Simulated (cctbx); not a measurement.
# Structure factors of GaNi₃: free atoms against the crystal

GaNi₃ (space group Pm3̄m, No. 221), with a = 3.593 Å. Static structure factors of the conventional cell, from a density by PBE in GPAW (a 450 eV cutoff and 7 × 7 × 7 k-points), are set against those of free spherical atoms at the same places. The geometry is the one relaxed with PBE. The run is spin-polarised and started ferromagnetic.

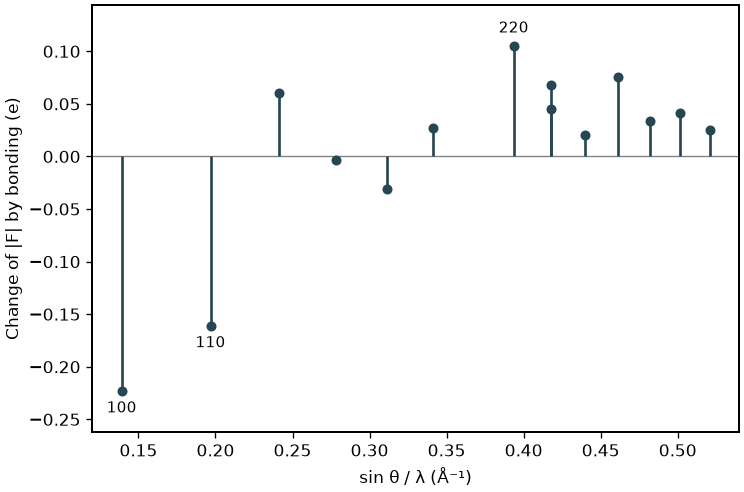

Among the reflections shown the largest change is on 100: |F| goes from 2.83 to 2.61 e, a change of −7.9 %.

| reflection | d (Å) | free atoms (e) | crystal (e) | change (e) |
| --- | --- | --- | --- | --- |
| 100 | 3.593 | 2.83 | 2.61 | −0.223 |
| 110 | 2.541 | 2.83 | 2.67 | −0.161 |
| 111 | 2.075 | 85.19 | 85.25 | 0.060 |
| 200 | 1.797 | 80.04 | 80.04 | −0.003 |
| 210 | 1.607 | 2.79 | 2.76 | −0.031 |
| 211 | 1.467 | 2.76 | 2.79 | 0.027 |
| 220 | 1.270 | 65.51 | 65.62 | 0.105 |
| 221 | 1.198 | 2.64 | 2.68 | 0.045 |

The structure is taken as given: this run doesn't tell whether it is the form that the compound takes at room conditions.

Unless a measurement is named, the values are calculated.

Wall times in the study that this comes from, which may hold more runs than are used here (GaNi3), on shared hosts:

| program | run | level | atoms | k-mesh | cutoff | hardware | wall time |
| --- | --- | --- | --- | --- | --- | --- | --- |
| GPAW | SCF and density | PBE, spin-polarised | 4 | 7×7×7 | 450 eV | 4 MPI ranks of Arm Neoverse N1 | 30 s |
| cctbx | structure factors | – | – | – | – | 1 thread of Arm Neoverse N1 | 0.44 s |

Each time is that of one step. Some steps read the files of earlier runs, which need not all be listed here.
